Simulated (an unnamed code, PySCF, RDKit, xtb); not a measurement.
# C5H9NOS: ranking a sample of isomers

Which of a sample of isomers of C5H9NOS is the most stable in the gas at 298.15 K, and what are its properties? The sample is small against all isomers, and the most stable one of this formula need not be in it.

The funnel: GFN2-xTB relaxations, single points with a density functional, relaxations at r2SCAN-D4/def2-SVP, harmonic vibrations (at GFN2-xTB), and a last energy at a higher level. All values are calculated.

## Step 1: Possible bonding patterns

Isomers were taken from a list of plausible structures; this is a sample, not all of them. That gives 12 candidates.

```csv
label,SMILES,spin
c078,C/C=C(\O)CC(N)=S,singlet
c153,C/C=C(\O)CC(=N)S,singlet
c314,C/C=C(O)\C=C(\N)S,singlet
c442,CCC(=O)/C=C(\N)S,singlet
c483,C/C=C(O)/C=C(/N)S,singlet
c564,C/C=C(/O)CC(N)=S,singlet
c602,CCC(=O)CC(=N)S,singlet
c621,C/C=C(O)/C=C(\N)S,singlet
c709,CCC(=O)CC(N)=S,singlet
c830,CCC(=O)/C=C(/N)S,singlet
c955,C/C=C(/O)CC(=N)S,singlet
c973,C/C=C(O)\C=C(/N)S,singlet
```

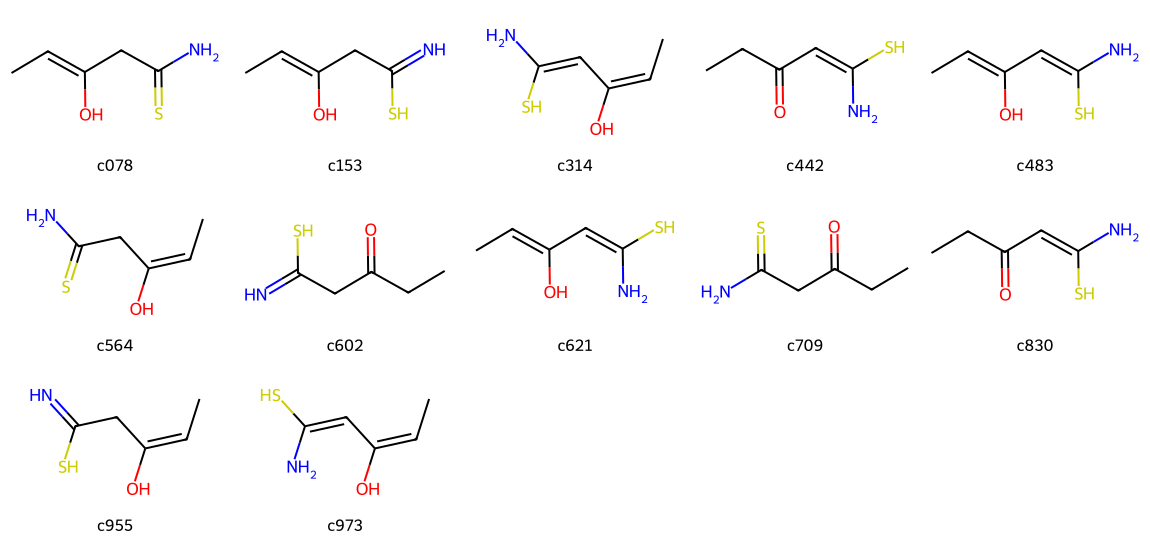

Structural formulas of the candidates.

Candidates are built by distance geometry, with a force field where one applies, in up to four conformers (letters a to d).

## Step 2: Search with GFN2-xTB

All 35 starts are relaxed the same way. One of them, c314a (taken from a list of tautomers, embedded by distance geometry and MMFF94), in full:

Contents of start.xyz:

```xyz
17
c314a
C     -2.492063    -1.832537    -1.117431
C     -1.588392    -0.722074    -1.518032
C     -0.424155    -0.330078    -0.952086
C      0.158511    -0.912303     0.226470
C      1.480910    -1.176106     0.548330
N      1.783349    -1.759714     1.782847
O      0.217878     0.769185    -1.485175
S      2.762933    -0.786360    -0.589340
H     -2.695914    -2.467827    -1.955968
H     -3.452637    -1.416008    -0.785268
H     -2.082112    -2.458208    -0.318786
H     -1.923547    -0.126730    -2.368504
H      0.928490     0.991160    -0.857257
H     -0.567956    -1.213075     0.985644
H      2.700700    -2.150705     1.719297
H      1.061376    -2.343021     2.127912
H      2.042809    -0.756880    -1.720841
```

Started as:

```sh
xtb start.xyz --gfn 2 --opt
```

Standard output, cut to the lines that bear on the results:

```text
* xtb version 6.7.1
[...]
          :  # basis functions                  47          :
[...]
          :  # electrons                        46          :
[...]
          :  Hamiltonian                  GFN2-xTB          :
[...]
          :  net charge                          0          :
          :  unpaired electrons                  0          :
[...]
   *** convergence criteria satisfied after 12 iterations ***
[...]
   *** GEOMETRY OPTIMIZATION CONVERGED AFTER 17 ITERATIONS ***
[...]
   *** convergence criteria satisfied after 3 iterations ***
[...]
         ::                     SUMMARY                     ::
         :::::::::::::::::::::::::::::::::::::::::::::::::::::
         :: total energy             -25.476837187667 Eh    ::
         :: gradient norm              0.000559483322 Eh/a0 ::
         :: HOMO-LUMO gap              3.276019151500 eV    ::
         ::.................................................::
         :: SCC energy               -25.797157564387 Eh    ::
         :: -> isotropic ES            0.036342987393 Eh    ::
         :: -> anisotropic ES          0.004302653747 Eh    ::
         :: -> anisotropic XC          0.010289077710 Eh    ::
         :: -> dispersion             -0.012611161140 Eh    ::
         :: repulsion energy           0.320320376720 Eh    ::
         :: add. restraining           0.000000000000 Eh    ::
         :: total charge              -0.000000000000 e     ::
         :::::::::::::::::::::::::::::::::::::::::::::::::::::
[...]
        23        2.0000           -0.3472620              -9.4495 (HOMO)
        24                         -0.2268705              -6.1735 (LUMO)
[...]
          | TOTAL ENERGY              -25.476837187667 Eh   |
          | GRADIENT NORM               0.000559483322 Eh/α |
          | HOMO-LUMO GAP               3.276019151500 eV   |
           -------------------------------------------------
[...]
```

## Step 3: What the search left

35 of the 35 relaxations converged; the search merged 2 into others by its test of bonds and energy. 33 distinct structures remain, the lowest 22 here:

```csv
label,start,SMILES after,spin,energy (kcal/mol)
c709d,drawn,CCC(=O)CC(N)=S,singlet,0.0
c709b,drawn,CCC(=O)CC(N)=S,singlet,0.0
c709c,drawn,CCC(=O)CC(N)=S,singlet,0.4
c830a,drawn,CCC(=O)/C=C(/N)S,singlet,3.6
c442b,drawn,CCC(=O)/C=C(\N)S,singlet,5.4
c442a,drawn,CCC(=O)/C=C(\N)S,singlet,6.5
c564a,drawn,C/C=C(/O)CC(N)=S,singlet,8.3
c078a,drawn,C/C=C(\O)CC(N)=S,singlet,8.8
c078b,drawn,C/C=C(\O)CC(N)=S,singlet,9.4
c602a,drawn,CCC(=O)CC(=N)S,singlet,9.5
c602b,drawn,CCC(=O)CC(=N)S,singlet,9.9
c564b,drawn,C/C=C(/O)CC(N)=S,singlet,10.2
c078d,drawn,C/C=C(\O)CC(N)=S,singlet,11.1
c602d,drawn,CCC(=O)CC(=N)S,singlet,11.3
c078c,drawn,C/C=C(\O)CC(N)=S,singlet,11.7
c602c,drawn,CCC(=O)CC(=N)S,singlet,11.9
c564d,drawn,C/C=C(/O)CC(N)=S,singlet,14.1
c442c,drawn,CCC(=O)/C=C(\N)S,singlet,14.5
c830b,drawn,CCC(=O)/C=C(/N)S,singlet,15.3
c830c,drawn,CCC(=O)/C=C(/N)S,singlet,16.2
c153c,drawn,C/C=C(\O)CC(=N)S,singlet,16.5
c442d,drawn,CCC(=O)/C=C(\N)S,singlet,17.0
```

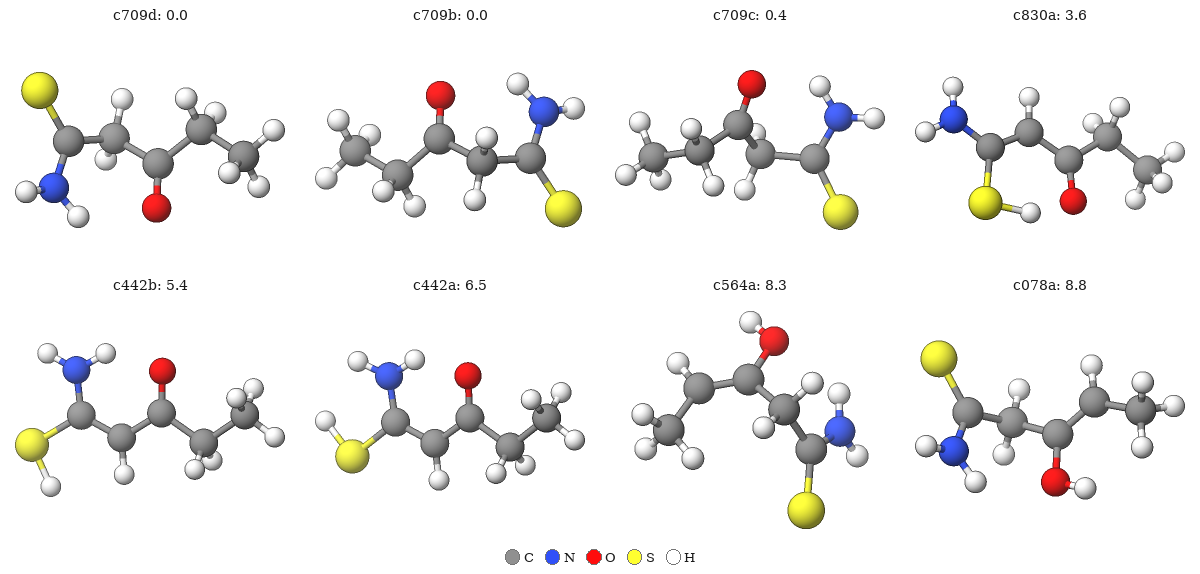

The 8 lowest minima that did not fall apart, with their GFN2-xTB energies in kcal/mol.

## Step 4: Screening with a density functional

A choice of the minima (the low ones first, few conformers of a pattern, up to a cap) and the lowest that fell apart get a single point at r2SCAN-D4/def2-SVP on the tight-binding geometry, and one at HF/STO-3G for comparison. Some singlets are also tried as triplets at the same geometry (label ending in t). Within 40 kcal/mol but not screened, among others: c709c, c078d, c602d, c078c, c602c, c564d, c442c, c830c, c442d, c153b and 7 more. The first, c709d:

Contents of input.yaml:

```yaml
crystal:
  periodic: [false, false, false]
  atoms:
    - symbol: C
      position_ang: [2.566733, 0.147918, -0.638365]
    - symbol: C
      position_ang: [1.238617, 0.835243, -0.923835]
    - symbol: C
      position_ang: [0.106396, -0.138815, -1.092572]
    - symbol: C
      position_ang: [-1.254028, 0.497917, -1.334519]
    - symbol: C
      position_ang: [-2.154465, 0.159456, -0.172095]
    - symbol: "N"
      position_ang: [-2.358035, -1.148165, 0.030496]
    - symbol: O
      position_ang: [0.225116, -1.337995, -1.003964]
    - symbol: S
      position_ang: [-2.833406, 1.328564, 0.750400]
    - symbol: H
      position_ang: [3.354302, 0.884855, -0.504070]
    - symbol: H
      position_ang: [2.491256, -0.455364, 0.263113]
    - symbol: H
      position_ang: [2.835930, -0.509106, -1.462148]
    - symbol: H
      position_ang: [0.967183, 1.510616, -0.106848]
    - symbol: H
      position_ang: [1.303862, 1.440816, -1.832229]
    - symbol: H
      position_ang: [-1.681956, 0.058730, -2.239525]
    - symbol: H
      position_ang: [-1.186224, 1.577855, -1.446063]
    - symbol: H
      position_ang: [-1.727288, -1.811126, -0.404687]
    - symbol: H
      position_ang: [-2.860530, -1.431617, 0.856671]
basis:
  gaussian: {orbitals: def2-SVP}
hamiltonian: {xc: {name: r2SCAN}, dispersion: d4}
scf: {lower_state_search: off}
output: {orbitals: {seedname: orbitals}}
```

Started as:

```sh
dft run input.yaml --threads 2 --pin off --max-ram 5220MiB --events-out events.jsonl --progress --plain --runs-dir runs
```

Standard output, cut to the lines that bear on the results:

```text
Warning: RAYON_NUM_THREADS=2 ignored (pool sized by the plan → 2); use --threads N
Functional definition: r2SCAN
  name "r2SCAN"
[...]
1832 factors; their error is unknown
[...]
mean field -19688.88274117 eV, -723.5530951338 hartree, gradient 8.6e-6 eV, S^2 0.000000; 0 other end points of the search recorded, 0 dependent functions left out
reference -19688.88275241 eV, -723.5530955469 hartree; 35, 35 occupied and 126, 126 virtual orbitals, 1832 factors
Total energy: -19688.99972333 eV, -723.5573941490 hartree
Checks for a lower state left out: stability, starts, cluster_reference, orbital_swaps, neighbouring_geometries, increment
```

It took 2.2 s on 2 threads of Intel Xeon Gold 6455B (Sapphire Rapids), shared host; peak memory 0.23 GiB.

Relative energies in kcal/mol, each column from its lowest structure that stays in one piece:

```csv
label,SMILES,spin,GFN2-xTB,HF/STO-3G,r2SCAN-D4/def2-SVP
c709b,CCC(=O)CC(N)=S,singlet,0.0,1.5,0.0
c709d,CCC(=O)CC(N)=S,singlet,0.0,1.6,0.0
c830a,CCC(=O)/C=C(/N)S,singlet,3.6,7.0,3.2
c442b,CCC(=O)/C=C(\N)S,singlet,5.4,2.1,5.9
c442a,CCC(=O)/C=C(\N)S,singlet,6.5,2.6,6.5
c078b,C/C=C(\O)CC(N)=S,singlet,9.4,19.5,11.8
c078a,C/C=C(\O)CC(N)=S,singlet,8.8,18.8,13.9
c564a,C/C=C(/O)CC(N)=S,singlet,8.3,19.3,14.0
c564b,C/C=C(/O)CC(N)=S,singlet,10.2,21.9,14.4
c602a,CCC(=O)CC(=N)S,singlet,9.5,0.0,15.9
c602b,CCC(=O)CC(=N)S,singlet,9.9,0.8,18.0
c830b,CCC(=O)/C=C(/N)S,singlet,15.3,10.3,18.2
c153c,C/C=C(\O)CC(=N)S,singlet,16.5,14.5,25.2
c955b,C/C=C(/O)CC(=N)S,singlet,17.3,16.8,27.7
c955a,C/C=C(/O)CC(=N)S,singlet,18.1,18.1,28.6
c153a,C/C=C(\O)CC(=N)S,singlet,17.6,17.5,29.3
c709bt,CCC(=O)CC(N)=S,triplet,–,–,71.0
c830at,CCC(=O)/C=C(/N)S,triplet,–,–,78.2
```

## Step 5: Refinement at r2SCAN-D4/def2-SVP

6 candidates are relaxed at r2SCAN-D4/def2-SVP (chosen among the lowest in one piece, one conformer a pattern). The first, c709b:

Contents of input.yaml:

```yaml
crystal:
  periodic: [false, false, false]
  atoms:
    - {symbol: C, position_ang: [-1.249870, 1.591547, 0.282187]}
    - {symbol: C, position_ang: [-1.550789, 0.333846, -0.521176]}
    - {symbol: C, position_ang: [-0.319408, -0.268926, -1.138742]}
    - {symbol: C, position_ang: [-0.560139, -1.546970, -1.927574]}
    - {symbol: C, position_ang: [-0.178458, -1.319050, -3.369631]}
    - {symbol: N, position_ang: [1.086803, -0.934272, -3.574476]}
    - {symbol: O, position_ang: [0.782754, 0.221603, -1.066380]}
    - {symbol: S, position_ang: [-1.252847, -1.556086, -4.582096]}
    - {symbol: H, position_ang: [-0.567631, 1.363368, 1.097409]}
    - {symbol: H, position_ang: [-2.165132, 2.006549, 0.695302]}
    - {symbol: H, position_ang: [-0.779593, 2.338823, -0.351416]}
    - {symbol: H, position_ang: [-2.245133, 0.553935, -1.338344]}
    - {symbol: H, position_ang: [-2.026471, -0.423792, 0.107506]}
    - {symbol: H, position_ang: [0.092593, -2.324813, -1.521024]}
    - {symbol: H, position_ang: [-1.596462, -1.873150, -1.869917]}
    - {symbol: H, position_ang: [1.620636, -0.578070, -2.789379]}
    - {symbol: H, position_ang: [1.362155, -0.670497, -4.507258]}
basis:
  gaussian:
    orbitals: def2-SVP
hamiltonian:
  xc: r2scan
  dispersion: d4
scf:
  lower_state_search: "off"
relax:
  f_tol: 0.006
```

Started as:

```sh
dft run input.yaml --threads 2 --pin off --max-ram 5220MiB --events-out events.jsonl --progress --plain --runs-dir runs
```

Standard output, cut to the lines that bear on the results:

```text
Warning: RAYON_NUM_THREADS=2 ignored (pool sized by the plan → 2); use --threads N
[...]
Functional definition: r2SCAN
  name "r2SCAN"
[...]
1832 factors; their error is unknown
[...]
mean field -19688.88519546 eV, -723.5531853274 hartree, gradient 4.9e-6 eV, S^2 0.000000; 0 other end points of the search recorded, 0 dependent functions left out
[...]
reference -19688.88520669 eV, -723.5531857400 hartree; 35, 35 occupied and 126, 126 virtual orbitals, 1832 factors
[...]
Atom 13 at    -0.167172    -2.219337    -1.481241 Å, force    -0.000059    -0.000439     0.000179 eV/Å
Atom 14 at    -1.725553    -1.654023    -2.101294 Å, force     0.000167    -0.000063     0.000090 eV/Å
Atom 15 at     1.534731    -0.407925    -2.813058 Å, force     0.001390    -0.000656    -0.001172 eV/Å
Atom 16 at     1.559872    -0.909493    -4.513650 Å, force     0.000138    -0.000013     0.000784 eV/Å
Dipole moment:     0.082586     0.259463     0.636556 e Å
Checks for a lower state left out: stability, starts, cluster_reference, orbital_swaps, neighbouring_geometries, increment
```

It took 52 s on 2 threads of Intel Xeon Gold 6455B (Sapphire Rapids), shared host; peak memory 0.24 GiB.

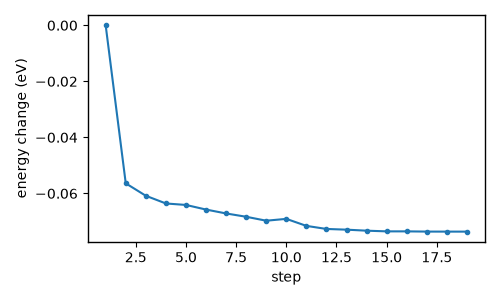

Energy along the run, all evaluated steps.

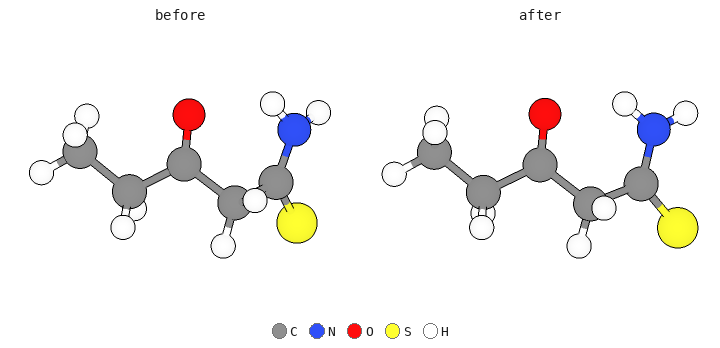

Before and after, at one scale.

After the run. Bond lengths: C1–C2 1.518 Å, C2–C3 1.509 Å, C3–C4 1.523 Å, C4–C5 1.522 Å, C5–N6 1.343 Å, C3–O7 1.220 Å, C5–S8 1.654 Å, C1–H9 1.100 Å, C1–H10 1.100 Å, C1–H11 1.100 Å, C2–H12 1.108 Å, C2–H13 1.107 Å, C4–H14 1.108 Å, C4–H15 1.097 Å, N6–H16 1.023 Å, N6–H17 1.015 Å. Some angles: C1–C2–C3 113.9°, C2–C3–C4 116.2°, C2–C3–O7 121.8°, C4–C3–O7 122.0°, C3–C4–C5 116.4°, C4–C5–N6 114.5°, C4–C5–S8 121.1°, N6–C5–S8 124.4°, C1–C2–H12 111.9°, C1–C2–H13 112.3°.

## Step 6: The relaxed candidates

```csv
label,spin,r2SCAN-D4/def2-SVP (kcal/mol),"r2SCAN-D4/def2-SVP, relaxed (kcal/mol)",time,note
c830a,singlet,3.2,0.0,69 s,rearranged to CC/C(O)=C/C(N)=S
c709b,singlet,0.0,3.9,52 s,
c442b,singlet,5.9,10.0,23 s,
c078b,singlet,11.8,15.5,33 s,
c564a,singlet,14.0,18.1,33 s,
c602a,singlet,15.9,19.3,42 s,
```

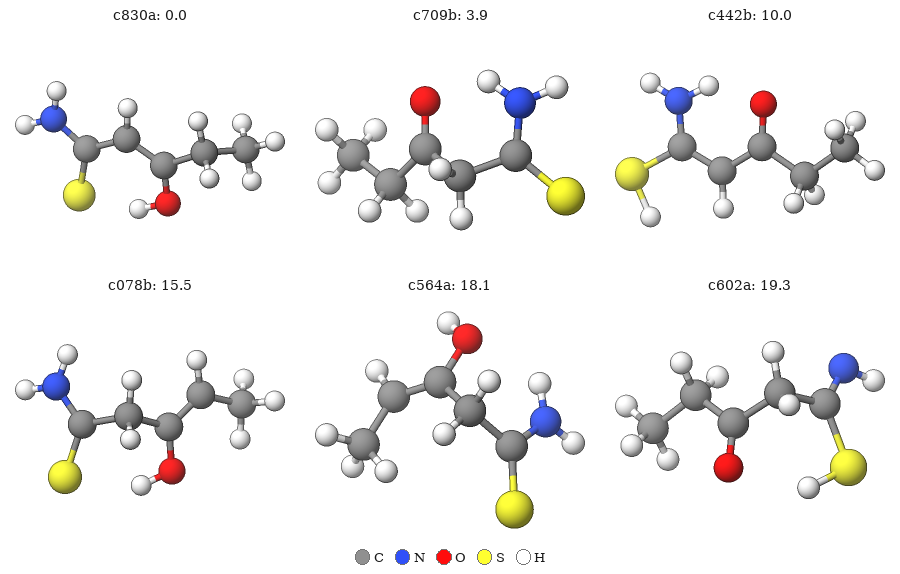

The relaxed structures, with energies at r2SCAN-D4/def2-SVP in kcal/mol.

(Continued in part 2 of 3.)
